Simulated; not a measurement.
Run report: Nb, molecular dynamics (part 1 of 5)

- system: Nb (slab, 27 atoms in the cell)
- method: DFT PBE, scalar-relativistic, plane waves, PAW, no spin polarisation

The input holds or restrains some coordinates. It belongs to a series of runs on one base structure; here: dynamics from the start. Figures and captions count atoms from 1; the log counts them from 0 in places.

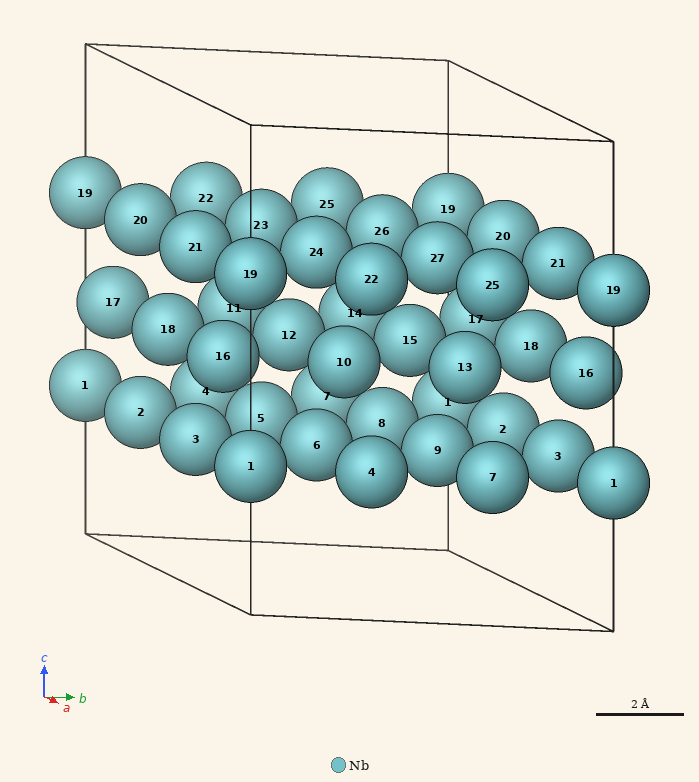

Fig. 1: The starting structure (spheres-only view of the cell of the calculation, with the vacuum cut short, seen slightly off an axis; atoms are numbered from 1 in the order of the input). An atom can appear more than once, as a periodic image.

**Input**
```yaml
accuracy: low
crystal:
  lattice:
    - [9.9, 0.0, 0.0]
    - [4.95, 7.000357, 0.0]
    - [0.0, 0.0, 16.666905]
  atoms:
    - { symbol: Nb, position: [0.0, 0.0, 0.05999912] }
    - { symbol: Nb, position: [0.33333333, 0.0, 0.05999912] }
    - { symbol: Nb, position: [0.66666667, 0.0, 0.05999912] }
    - { symbol: Nb, position: [0.0, 0.33333333, 0.05999912] }
    - { symbol: Nb, position: [0.33333333, 0.33333333, 0.05999912] }
    - { symbol: Nb, position: [0.66666667, 0.33333333, 0.05999912] }
    - { symbol: Nb, position: [0.0, 0.66666667, 0.05999912] }
    - { symbol: Nb, position: [0.33333333, 0.66666667, 0.05999912] }
    - { symbol: Nb, position: [0.66666667, 0.66666667, 0.05999912] }
    - { symbol: Nb, position: [-0.16666667, 0.33333333, 0.1965031] }
    - { symbol: Nb, position: [0.16666667, 0.33333333, 0.1965031] }
    - { symbol: Nb, position: [0.5, 0.33333333, 0.1965031] }
    - { symbol: Nb, position: [-0.16666667, 0.66666667, 0.1965031] }
    - { symbol: Nb, position: [0.16666667, 0.66666667, 0.1965031] }
    - { symbol: Nb, position: [0.5, 0.66666667, 0.1965031] }
    - { symbol: Nb, position: [-0.16666667, 1.0, 0.1965031] }
    - { symbol: Nb, position: [0.16666667, 1.0, 0.1965031] }
    - { symbol: Nb, position: [0.5, 1.0, 0.1965031] }
    - { symbol: Nb, position: [0.0, 0.0, 0.33231171] }
    - { symbol: Nb, position: [0.33333333, 0.0, 0.33231171] }
    - { symbol: Nb, position: [0.66666667, 0.0, 0.33231171] }
    - { symbol: Nb, position: [0.0, 0.33333333, 0.33231171] }
    - { symbol: Nb, position: [0.33333333, 0.33333333, 0.33231171] }
    - { symbol: Nb, position: [0.66666667, 0.33333333, 0.33231171] }
    - { symbol: Nb, position: [0.0, 0.66666667, 0.33231171] }
    - { symbol: Nb, position: [0.33333333, 0.66666667, 0.33231171] }
    - { symbol: Nb, position: [0.66666667, 0.66666667, 0.33231171] }
basis:
  ecutwfc: 420.0
kpoints:
  mp_grid: { grid: [2, 2, 1] }
hamiltonian:
  xc: pbe
scf:
  occupations: { method: fermi_dirac, width: 0.05 }
  lower_state_search: "off"
md:
  timestep: 4.5
  n_steps: 300
  ensemble: nvt_langevin
  temperature: 1200.0
  initial_velocities: maxwell_boltzmann
  seed: 768134
  friction: 0.02
  constraints: [{ sites: [0, 1, 2, 3, 4, 5, 6, 7, 8] }]
```

Hardware: 4 threads of AMD EPYC (Zen 5), 16 GiB of memory available, shared host.

Launch command:
```bash
dft run input.yaml --threads 4 --pin off --max-ram 10240MiB --backend cpu --events-out ev --progress --plain --runs-dir out
```

**Output**
```
Warning: md: disabling space-group detection — thermal motion breaks the input geometry's symmetry, so no spatial operation reduces the k-mesh or symmetrises the density; time reversal is kept, so that k and −k are solved as one point where they differ and the mesh holds both, and exact exchange and, on two spinor components, a DFT+U term hold to it where the run has them: on two components no moment then forms, and a state that bears one, which a typed moment (crystal.atoms[].spin; refused beside efield: under a hybrid functional) reaches, can lie lower, under hf by electronvolts; crystal.symmetry.detect: false (a key that needs symmetry detection or time reversal refuses this as the deck is read) with time_reversal: false beside it drops time reversal too
Engine: dft, x86_64-unknown-linux-gnu
Pseudopotentials: kind: paw
Pseudopotential: Nb, paw, valence charge 13, recommended cutoff 420 eV (normal), Nb.paw
Functional definition: PBE
  parameter kappa = 0.804
  parameter beta = 0.06672455060314922
  exchange = pbe_x(kappa = kappa, mu = beta*pi^2/3)
  correlation = pbe_c(beta = beta)
Crystal: 27 atoms, lattice volume = 1155.075 Å³
Basis set: ecut = 420 eV, 22633 PW (Γ), exchange–correlation on 144×120×240 points (8 copies of the dense FFT grid, shifted against one another)
Bands: 211, of which v1, the nominal top of the filled ones, is band 176 counted from 1 (175 counted from 0)
Symmetry: 1 space group operations
k-points: 4
Non-local potential: Nb, projectors of the file, l = 0: 3, l = 1: 2, l = 2: 2, l = 3: 1
PAW form: soft (Blöchl's): semilocal exchange-correlation on the pseudo side does not see the compensation charge
PAW one-centre angular grid: Nb, 590 points (default); XC on 64 Gauss nodes
Initial density: superposition of atomic densities (neutral atoms: chi_scale 0, normalization atom), corrected by the library's trained network
Initial wavefunctions: pseudopotential atomic-orbital guess
Functional: x = pbe(κ = 0.804, μ = 0.2195149727645171), c = pbe(β = 0.06672455060314922)
SCF iter   1: F=—  HF=-122894.029075 eV  |F-HF|=—  |Δ(HF+E_count)|=         —  Δρ=6.19e-3  dr2=2.75e0  ethr=1.77e-3  ⟨swp⟩=8.5  Hψ=3780  notcnv=0  defer=6
preconditioner: auto → LDOS  [metal: Δε(μ)=0.050 eV  Ē_g=3.062 eV  σ=0.050 eV  W_gap=0.24  n_scr=212 (ndim 8)  ℏωp=12.7 eV  f_vac=0.477  D(μ)=36.26/eV (n_scr^D=262)  β→1.0]
SCF iter   2: F=—  HF=-122893.830615 eV  |F-HF|=—  |Δ(HF+E_count)|=   1.98e-1  Δρ=1.88e-3  dr2=2.90e-2  ethr=7.84e-4  ⟨swp⟩=2.0  Hψ=1084  notcnv=0  defer=27
SCF iter   3: F=—  HF=-122893.835981 eV  |F-HF|=—  |Δ(HF+E_count)|=   5.37e-3  Δρ=5.10e-4  dr2=4.79e-3  ethr=8.26e-6  ⟨swp⟩=3.0  Hψ=1731  notcnv=0  defer=32
SCF iter   4: F=—  HF=-122893.835578 eV  |F-HF|=—  |Δ(HF+E_count)|=   4.03e-4  Δρ=1.35e-4  dr2=2.97e-4  ethr=1.36e-6  ⟨swp⟩=3.0  Hψ=1589  notcnv=0  defer=32
SCF iter   5: F=—  HF=-122893.835604 eV  |F-HF|=—  |Δ(HF+E_count)|=   2.57e-5  Δρ=5.84e-5  dr2=7.75e-5  ethr=8.46e-8  ⟨swp⟩=2.8  Hψ=1425  notcnv=0  defer=32
SCF iter   6: F=—  HF=-122893.835521 eV  |F-HF|=—  |Δ(HF+E_count)|=   8.25e-5  Δρ=2.77e-5  dr2=1.63e-5  ethr=2.21e-8  ⟨swp⟩=2.8  Hψ=1455  notcnv=0  defer=32
SCF iter   7: F=—  HF=-122893.834811 eV  |F-HF|=—  |Δ(HF+E_count)|=   7.10e-4  Δρ=8.71e-6  dr2=2.91e-6  ethr=4.64e-9  ⟨swp⟩=2.2  Hψ=1104  notcnv=0  defer=32
SCF iter   8: F=—  HF=-122893.834812 eV  |F-HF|=—  |Δ(HF+E_count)|=   2.93e-7  Δρ=2.31e-6  dr2=1.47e-7  ethr=8.28e-10  ⟨swp⟩=2.2  Hψ=1156  notcnv=0  defer=32
SCF iter   9: F=-122893.834812 eV  HF=-122893.834812 eV  |F-HF|=1.19e-8  |Δ(HF+E_count)|=   7.23e-9  Δρ=5.82e-7  dr2=1.07e-8  ethr=7.69e-12  ⟨swp⟩=6.5  Hψ=3198  notcnv=0
SCF 1 converged in 9 iterations: F = -122893.834812 eV  dr2 = 1.07e-8
  greatest PAW one-centre occupation: 0.998 electrons in one spin orbital (limit 2), on the Nb atom at site 15 (counted from 0), in its partial waves of l = 0
md step     0: t =     0.00 fs  T =  1200.0 K  F+E_penalty+E_count = -122893.83481152 eV  E_kin = 2.792016 eV  (9 SCF iters)
Initial density: handed on by an earlier stage of this run
Initial wavefunctions: those handed on with the density
iter 1 solved again at ethr=5.83e-5 eV; its pass at ethr=3.10e-3 eV (dr2=2.05e-1 eV) is discarded
SCF iter   1: F=—  HF=-122893.809333 eV  |F-HF|=—  |Δ(HF+E_count)|=         —  Δρ=2.45e-3  dr2=2.11e-1  ethr=5.83e-5  ⟨swp⟩=4.5  Hψ=4095  notcnv=0  defer=9
preconditioner: auto → LDOS  [metal: Δε(μ)=0.025 eV  Ē_g=3.024 eV  σ=0.050 eV  W_gap=0.12  n_scr=212 (ndim 8)  ℏωp=12.7 eV  f_vac=0.476  D(μ)=35.84/eV (n_scr^D=262)  β→1.0]
SCF iter   2: F=—  HF=-122893.795560 eV  |F-HF|=—  |Δ(HF+E_count)|=   1.38e-2  Δρ=1.15e-3  dr2=3.88e-2  ethr=5.83e-5  ⟨swp⟩=3.0  Hψ=1216  notcnv=0  defer=7
SCF iter   3: F=—  HF=-122893.792630 eV  |F-HF|=—  |Δ(HF+E_count)|=   2.93e-3  Δρ=4.17e-4  dr2=8.19e-3  ethr=1.10e-5  ⟨swp⟩=2.5  Hψ=1354  notcnv=0  defer=6
SCF iter   4: F=—  HF=-122893.791977 eV  |F-HF|=—  |Δ(HF+E_count)|=   6.53e-4  Δρ=1.18e-4  dr2=5.05e-4  ethr=2.33e-6  ⟨swp⟩=2.0  Hψ=991  notcnv=0  defer=6
SCF iter   5: F=—  HF=-122893.791931 eV  |F-HF|=—  |Δ(HF+E_count)|=   4.55e-5  Δρ=3.15e-5  dr2=3.55e-5  ethr=1.44e-7  ⟨swp⟩=2.5  Hψ=1329  notcnv=0  defer=6
SCF iter   6: F=—  HF=-122893.791904 eV  |F-HF|=—  |Δ(HF+E_count)|=   2.78e-5  Δρ=9.60e-6  dr2=3.64e-6  ethr=1.01e-8  ⟨swp⟩=2.2  Hψ=1061  notcnv=0  defer=6
SCF iter   7: F=—  HF=-122893.791223 eV  |F-HF|=—  |Δ(HF+E_count)|=   6.80e-4  Δρ=2.92e-6  dr2=1.71e-7  ethr=1.04e-9  ⟨swp⟩=2.0  Hψ=1109  notcnv=0  defer=6
SCF iter   8: F=-122893.791224 eV  HF=-122893.791224 eV  |F-HF|=4.14e-8  |Δ(HF+E_count)|=   3.19e-7  Δρ=9.85e-7  dr2=2.12e-8  ethr=7.69e-12  ⟨swp⟩=6.0  Hψ=3192  notcnv=0
SCF 2 converged in 8 iterations: F = -122893.791224 eV  dr2 = 2.12e-8
  greatest PAW one-centre occupation: 0.998 electrons in one spin orbital (limit 2), on the Nb atom at site 9 (counted from 0), in its partial waves of l = 0
md step     1: t =     4.50 fs  T =  1124.6 K  F+E_penalty+E_count = -122893.79122363 eV  E_kin = 2.616556 eV  (8 SCF iters)
[... from here on the SCF iterations and repeated set-up lines of each step are left out, up to the last step ...]
SCF 3 converged in 8 iterations: F = -122893.674800 eV  dr2 = 1.34e-8
md step     2: t =     9.00 fs  T =   880.5 K  F+E_penalty+E_count = -122893.67479961 eV  E_kin = 2.048556 eV  (8 SCF iters)
md step     3: t =    13.50 fs  T =   939.7 K  F+E_penalty+E_count = -122893.51334784 eV  E_kin = 2.186428 eV  (8 SCF iters)
md step     4: t =    18.00 fs  T =   853.9 K  F+E_penalty+E_count = -122893.33015899 eV  E_kin = 1.986846 eV  (8 SCF iters)
md step     5: t =    22.50 fs  T =   873.1 K  F+E_penalty+E_count = -122893.14396618 eV  E_kin = 2.031476 eV  (7 SCF iters)
md step     6: t =    27.00 fs  T =   846.1 K  F+E_penalty+E_count = -122892.94483299 eV  E_kin = 1.968688 eV  (7 SCF iters)
md step     7: t =    31.50 fs  T =   747.6 K  F+E_penalty+E_count = -122892.73162688 eV  E_kin = 1.739395 eV  (7 SCF iters)
md step     8: t =    36.00 fs  T =   762.1 K  F+E_penalty+E_count = -122892.51149398 eV  E_kin = 1.773172 eV  (7 SCF iters)
md step     9: t =    40.50 fs  T =   986.8 K  F+E_penalty+E_count = -122892.27051860 eV  E_kin = 2.295974 eV  (7 SCF iters)
md step    10: t =    45.00 fs  T =   741.9 K  F+E_penalty+E_count = -122892.02867581 eV  E_kin = 1.726089 eV  (8 SCF iters)
md step    11: t =    49.50 fs  T =   701.6 K  F+E_penalty+E_count = -122891.83147332 eV  E_kin = 1.632473 eV  (7 SCF iters)
md step    12: t =    54.00 fs  T =   882.7 K  F+E_penalty+E_count = -122891.68884838 eV  E_kin = 2.053750 eV  (7 SCF iters)
md step    13: t =    58.50 fs  T =   821.5 K  F+E_penalty+E_count = -122891.56736774 eV  E_kin = 1.911308 eV  (7 SCF iters)
md step    14: t =    63.00 fs  T =   823.4 K  F+E_penalty+E_count = -122891.47106114 eV  E_kin = 1.915888 eV  (7 SCF iters)
md step    15: t =    67.50 fs  T =   959.7 K  F+E_penalty+E_count = -122891.37599191 eV  E_kin = 2.232937 eV  (7 SCF iters)
md step    16: t =    72.00 fs  T =   740.4 K  F+E_penalty+E_count = -122891.25824881 eV  E_kin = 1.722612 eV  (7 SCF iters)
md step    17: t =    76.50 fs  T =   799.1 K  F+E_penalty+E_count = -122891.16244693 eV  E_kin = 1.859239 eV  (7 SCF iters)
md step    18: t =    81.00 fs  T =   990.9 K  F+E_penalty+E_count = -122891.07388300 eV  E_kin = 2.305405 eV  (7 SCF iters)
md step    19: t =    85.50 fs  T =  1218.6 K  F+E_penalty+E_count = -122890.99321819 eV  E_kin = 2.835354 eV  (7 SCF iters)
md step    20: t =    90.00 fs  T =  1012.2 K  F+E_penalty+E_count = -122890.92193807 eV  E_kin = 2.354949 eV  (9 SCF iters)
md step    21: t =    94.50 fs  T =  1052.8 K  F+E_penalty+E_count = -122890.84124759 eV  E_kin = 2.449559 eV  (8 SCF iters)
md step    22: t =    99.00 fs  T =   980.2 K  F+E_penalty+E_count = -122890.75534969 eV  E_kin = 2.280499 eV  (7 SCF iters)
md step    23: t =   103.50 fs  T =   974.9 K  F+E_penalty+E_count = -122890.69809138 eV  E_kin = 2.268201 eV  (8 SCF iters)
md step    24: t =   108.00 fs  T =  1016.8 K  F+E_penalty+E_count = -122890.69503821 eV  E_kin = 2.365812 eV  (8 SCF iters)
md step    25: t =   112.50 fs  T =  1015.2 K  F+E_penalty+E_count = -122890.72941095 eV  E_kin = 2.362072 eV  (7 SCF iters)
md step    26: t =   117.00 fs  T =  1142.6 K  F+E_penalty+E_count = -122890.76507201 eV  E_kin = 2.658439 eV  (7 SCF iters)
md step    27: t =   121.50 fs  T =  1234.2 K  F+E_penalty+E_count = -122890.76202465 eV  E_kin = 2.871628 eV  (7 SCF iters)
md step    28: t =   126.00 fs  T =  1321.9 K  F+E_penalty+E_count = -122890.73174009 eV  E_kin = 3.075717 eV  (8 SCF iters)
md step    29: t =   130.50 fs  T =  1181.6 K  F+E_penalty+E_count = -122890.70276319 eV  E_kin = 2.749302 eV  (8 SCF iters)
md step    30: t =   135.00 fs  T =  1113.5 K  F+E_penalty+E_count = -122890.69115511 eV  E_kin = 2.590873 eV  (9 SCF iters)
md step    31: t =   139.50 fs  T =  1447.2 K  F+E_penalty+E_count = -122890.73230776 eV  E_kin = 3.367262 eV  (8 SCF iters)
md step    32: t =   144.00 fs  T =  1402.5 K  F+E_penalty+E_count = -122890.80204306 eV  E_kin = 3.263132 eV  (8 SCF iters)
md step    33: t =   148.50 fs  T =  1300.0 K  F+E_penalty+E_count = -122890.85094867 eV  E_kin = 3.024762 eV  (7 SCF iters)
md step    34: t =   153.00 fs  T =  1412.8 K  F+E_penalty+E_count = -122890.87414742 eV  E_kin = 3.287199 eV  (8 SCF iters)
md step    35: t =   157.50 fs  T =  1442.9 K  F+E_penalty+E_count = -122890.91237066 eV  E_kin = 3.357139 eV  (8 SCF iters)
md step    36: t =   162.00 fs  T =  1317.0 K  F+E_penalty+E_count = -122890.98001379 eV  E_kin = 3.064215 eV  (8 SCF iters)
md step    37: t =   166.50 fs  T =  1158.5 K  F+E_penalty+E_count = -122891.06177821 eV  E_kin = 2.695566 eV  (8 SCF iters)
md step    38: t =   171.00 fs  T =  1143.7 K  F+E_penalty+E_count = -122891.14567223 eV  E_kin = 2.661128 eV  (8 SCF iters)
md step    39: t =   175.50 fs  T =  1355.2 K  F+E_penalty+E_count = -122891.25240834 eV  E_kin = 3.153220 eV  (8 SCF iters)
md step    40: t =   180.00 fs  T =  1479.5 K  F+E_penalty+E_count = -122891.35271386 eV  E_kin = 3.442326 eV  (9 SCF iters)
md step    41: t =   184.50 fs  T =  1244.0 K  F+E_penalty+E_count = -122891.36310100 eV  E_kin = 2.894309 eV  (8 SCF iters)
md step    42: t =   189.00 fs  T =  1365.1 K  F+E_penalty+E_count = -122891.30698425 eV  E_kin = 3.176063 eV  (8 SCF iters)
md step    43: t =   193.50 fs  T =  1413.8 K  F+E_penalty+E_count = -122891.18791366 eV  E_kin = 3.289522 eV  (8 SCF iters)
md step    44: t =   198.00 fs  T =  1279.3 K  F+E_penalty+E_count = -122891.01741919 eV  E_kin = 2.976582 eV  (8 SCF iters)
md step    45: t =   202.50 fs  T =  1288.8 K  F+E_penalty+E_count = -122890.86239376 eV  E_kin = 2.998698 eV  (8 SCF iters)
md step    46: t =   207.00 fs  T =  1302.7 K  F+E_penalty+E_count = -122890.76464516 eV  E_kin = 3.031040 eV  (7 SCF iters)
md step    47: t =   211.50 fs  T =  1056.8 K  F+E_penalty+E_count = -122890.74038868 eV  E_kin = 2.458786 eV  (7 SCF iters)
md step    48: t =   216.00 fs  T =  1048.1 K  F+E_penalty+E_count = -122890.77853993 eV  E_kin = 2.438503 eV  (7 SCF iters)
md step    49: t =   220.50 fs  T =  1040.6 K  F+E_penalty+E_count = -122890.87344493 eV  E_kin = 2.421043 eV  (7 SCF iters)
md step    50: t =   225.00 fs  T =  1070.0 K  F+E_penalty+E_count = -122890.99865049 eV  E_kin = 2.489465 eV  (8 SCF iters)
md step    51: t =   229.50 fs  T =  1055.6 K  F+E_penalty+E_count = -122891.13111794 eV  E_kin = 2.456040 eV  (7 SCF iters)
md step    52: t =   234.00 fs  T =   942.6 K  F+E_penalty+E_count = -122891.27428612 eV  E_kin = 2.193155 eV  (7 SCF iters)
md step    53: t =   238.50 fs  T =  1030.9 K  F+E_penalty+E_count = -122891.39528322 eV  E_kin = 2.398486 eV  (7 SCF iters)
md step    54: t =   243.00 fs  T =  1072.3 K  F+E_penalty+E_count = -122891.50645785 eV  E_kin = 2.494852 eV  (7 SCF iters)
md step    55: t =   247.50 fs  T =  1172.0 K  F+E_penalty+E_count = -122891.63963351 eV  E_kin = 2.726933 eV  (7 SCF iters)
md step    56: t =   252.00 fs  T =  1371.8 K  F+E_penalty+E_count = -122891.75268452 eV  E_kin = 3.191674 eV  (7 SCF iters)
md step    57: t =   256.50 fs  T =  1565.6 K  F+E_penalty+E_count = -122891.81095768 eV  E_kin = 3.642626 eV  (7 SCF iters)
md step    58: t =   261.00 fs  T =  1361.3 K  F+E_penalty+E_count = -122891.79822640 eV  E_kin = 3.167287 eV  (7 SCF iters)
md step    59: t =   265.50 fs  T =  1369.3 K  F+E_penalty+E_count = -122891.71993854 eV  E_kin = 3.185888 eV  (7 SCF iters)
md step    60: t =   270.00 fs  T =  1416.9 K  F+E_penalty+E_count = -122891.60059080 eV  E_kin = 3.296706 eV  (9 SCF iters)
md step    61: t =   274.50 fs  T =  1253.8 K  F+E_penalty+E_count = -122891.44626702 eV  E_kin = 2.917149 eV  (7 SCF iters)
md step    62: t =   279.00 fs  T =  1157.7 K  F+E_penalty+E_count = -122891.25716186 eV  E_kin = 2.693659 eV  (7 SCF iters)
md step    63: t =   283.50 fs  T =  1109.1 K  F+E_penalty+E_count = -122891.07822872 eV  E_kin = 2.580423 eV  (8 SCF iters)
md step    64: t =   288.00 fs  T =  1276.5 K  F+E_penalty+E_count = -122890.96032030 eV  E_kin = 2.969966 eV  (8 SCF iters)
md step    65: t =   292.50 fs  T =  1366.4 K  F+E_penalty+E_count = -122890.86175236 eV  E_kin = 3.179064 eV  (8 SCF iters)
md step    66: t =   297.00 fs  T =  1433.8 K  F+E_penalty+E_count = -122890.80788622 eV  E_kin = 3.335879 eV  (8 SCF iters)
md step    67: t =   301.50 fs  T =  1323.7 K  F+E_penalty+E_count = -122890.85378011 eV  E_kin = 3.079919 eV  (7 SCF iters)
md step    68: t =   306.00 fs  T =  1221.8 K  F+E_penalty+E_count = -122890.95863080 eV  E_kin = 2.842640 eV  (8 SCF iters)
md step    69: t =   310.50 fs  T =  1534.6 K  F+E_penalty+E_count = -122891.02224190 eV  E_kin = 3.570523 eV  (7 SCF iters)
md step    70: t =   315.00 fs  T =  1774.0 K  F+E_penalty+E_count = -122891.03070217 eV  E_kin = 4.127540 eV  (9 SCF iters)
md step    71: t =   319.50 fs  T =  1598.1 K  F+E_penalty+E_count = -122891.00317460 eV  E_kin = 3.718163 eV  (8 SCF iters)
md step    72: t =   324.00 fs  T =  1598.2 K  F+E_penalty+E_count = -122890.92398188 eV  E_kin = 3.718525 eV  (8 SCF iters)
md step    73: t =   328.50 fs  T =  1374.1 K  F+E_penalty+E_count = -122890.82218168 eV  E_kin = 3.196979 eV  (8 SCF iters)
md step    74: t =   333.00 fs  T =  1183.4 K  F+E_penalty+E_count = -122890.73232322 eV  E_kin = 2.753311 eV  (7 SCF iters)
md step    75: t =   337.50 fs  T =  1104.1 K  F+E_penalty+E_count = -122890.65070017 eV  E_kin = 2.568931 eV  (7 SCF iters)
md step    76: t =   342.00 fs  T =  1224.8 K  F+E_penalty+E_count = -122890.61675461 eV  E_kin = 2.849824 eV  (7 SCF iters)
md step    77: t =   346.50 fs  T =  1111.7 K  F+E_penalty+E_count = -122890.62853807 eV  E_kin = 2.586660 eV  (7 SCF iters)
md step    78: t =   351.00 fs  T =  1059.9 K  F+E_penalty+E_count = -122890.66499534 eV  E_kin = 2.465936 eV  (8 SCF iters)
md step    79: t =   355.50 fs  T =  1340.9 K  F+E_penalty+E_count = -122890.74908917 eV  E_kin = 3.119767 eV  (8 SCF iters)
md step    80: t =   360.00 fs  T =  1387.5 K  F+E_penalty+E_count = -122890.87514962 eV  E_kin = 3.228227 eV  (9 SCF iters)
md step    81: t =   364.50 fs  T =  1308.2 K  F+E_penalty+E_count = -122891.01809530 eV  E_kin = 3.043647 eV  (7 SCF iters)
md step    82: t =   369.00 fs  T =  1275.5 K  F+E_penalty+E_count = -122891.13182954 eV  E_kin = 2.967742 eV  (8 SCF iters)
md step    83: t =   373.50 fs  T =  1347.0 K  F+E_penalty+E_count = -122891.21844857 eV  E_kin = 3.133989 eV  (8 SCF iters)
md step    84: t =   378.00 fs  T =  1266.5 K  F+E_penalty+E_count = -122891.28070581 eV  E_kin = 2.946644 eV  (8 SCF iters)
md step    85: t =   382.50 fs  T =  1242.9 K  F+E_penalty+E_count = -122891.32383546 eV  E_kin = 2.891917 eV  (7 SCF iters)
md step    86: t =   387.00 fs  T =  1478.8 K  F+E_penalty+E_count = -122891.33559427 eV  E_kin = 3.440578 eV  (8 SCF iters)
md step    87: t =   391.50 fs  T =  1632.1 K  F+E_penalty+E_count = -122891.28243910 eV  E_kin = 3.797361 eV  (8 SCF iters)
md step    88: t =   396.00 fs  T =  1596.8 K  F+E_penalty+E_count = -122891.20190388 eV  E_kin = 3.715175 eV  (8 SCF iters)
md step    89: t =   400.50 fs  T =  1720.7 K  F+E_penalty+E_count = -122891.12066570 eV  E_kin = 4.003531 eV  (7 SCF iters)
```

Timing: the PBE dynamics run behind this (27 atoms in its input) took 23 min of wall time on 4 threads of AMD EPYC 9R05 (Zen 5). The machine was shared, and the program was a development build.
